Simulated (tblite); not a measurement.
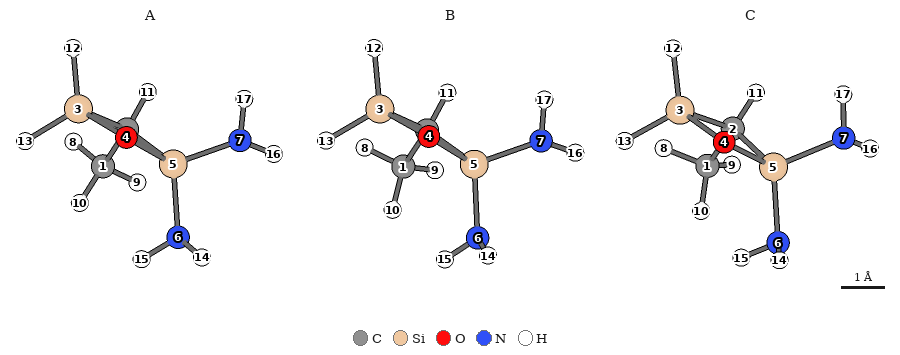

3 geometries from one relaxation of C$_{2}$H$_{10}$N$_{2}$OSi$_{2}$, in shuffled order. The picture is a ball-and-stick view, seen at a tilt.

Computed with GFN2-xTB geometry optimisation, gas phase (tblite). 

Question: Order the frames from highest to lowest energy.

Answer: C, B, A. They are steps 0, 24, 87, at +16.0 kcal/mol, +1.11 kcal/mol relative to the last. Over 87 geometry steps the energy falls by 16.0 kcal/mol. The largest move after the best rigid fit is that of H8, 0.63 Å. Largest moves by element: H 0.63 Å, C 0.19 Å, O 0.14 Å, N 0.14 Å, Si 0.10 Å. Among the contacts that change: Si5–N7 1.800 → 1.717 Å, Si5–N6 1.777 → 1.718 Å, C2–Si3 1.866 → 1.922 Å, N6–H14 1.058 → 1.007 Å. Bond angles that change, for instance: C2–Si5–N7 114.0° → 125.0°, Si5–N6–H14 107.4° → 116.7°, Si5–N6–H15 108.9° → 117.5°. Among other motions, torsion angles change about C1–C2 by about 30°, Si5–N6 by about 25°. The run took 1.1 s on 1 thread of Arm Neoverse N1, with other jobs on the host.
